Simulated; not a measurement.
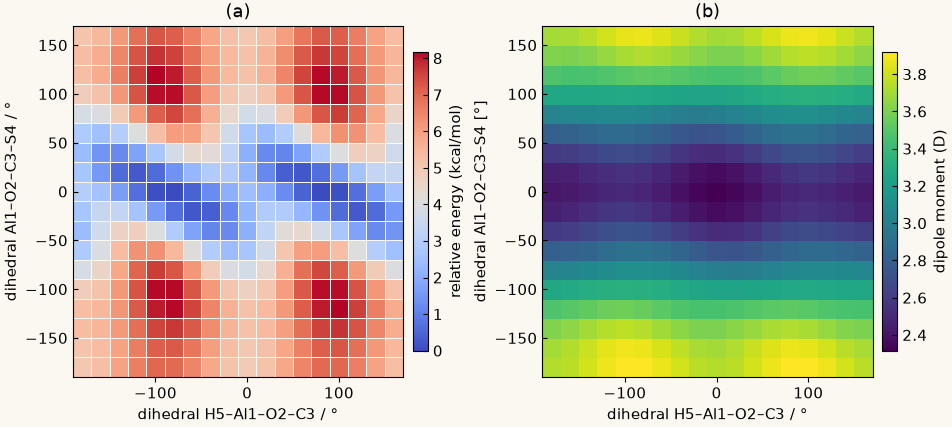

CH₃AlOS, SMILES [AlH2][O]C=S. The first coordinate is: dihedral H5–Al1–O2–C3; the second: dihedral Al1–O2–C3–S4. Nothing is relaxed (all other coordinates rigid). The scan uses an 18 × 18 grid; 164 points were computed and 160 follow by symmetry. Points are written as (first, second). Energies: kcal/mol, counted from the lowest grid point. Method: RKS PBE0-D4/def2-SVP.

Panel (a) is the energy; panel (b) is the computed dipole moment, in D.

In the figure: one coloured cell a grid point.

### How does the dipole moment vary over the map, and what is it at the lowest grid point?

Leaving out the highest fifth of the energies, it runs from 2.32 D at (0°, 0°) to 3.92 D at (−80°, −180°). At the lowest grid point, (−80°, 0°), it is 2.48 D.

```
dihedral Al1–O2–C3–S4 ↓, dihedral H5–Al1–O2–C3 →  −160  −120   −80   −40     0    40    80   120   160
                                             160  3.71  3.81  3.87  3.78  3.70  3.76  3.87  3.85  3.74
                                             120  3.45  3.48  3.52  3.49  3.45  3.47  3.55  3.56  3.50
                                              80  3.05  3.07  3.05  2.99  3.00  3.07  3.12  3.09  3.04
                                              40  2.60  2.67  2.67  2.56  2.51  2.60  2.71  2.70  2.61
                                               0  2.43  2.49  2.48  2.38  2.32  2.38  2.48  2.49  2.43
                                             −40  2.61  2.70  2.71  2.60  2.51  2.56  2.67  2.67  2.60
                                             −80  3.04  3.09  3.12  3.07  3.00  2.99  3.05  3.07  3.05
                                            −120  3.50  3.56  3.55  3.47  3.45  3.49  3.52  3.48  3.45
                                            −160  3.74  3.85  3.87  3.76  3.70  3.78  3.87  3.81  3.71
```

The table holds every second grid line.

Time and hardware: the run behind this (7 atoms in its input) took 8 min on one thread of Arm Neoverse V1. Launch command: `dft run input.yaml --threads 1 --pin off --max-ram 2560MiB --backend cpu --events-out ev --progress --plain --runs-dir out`. The host was shared with other jobs. The program was a development build.
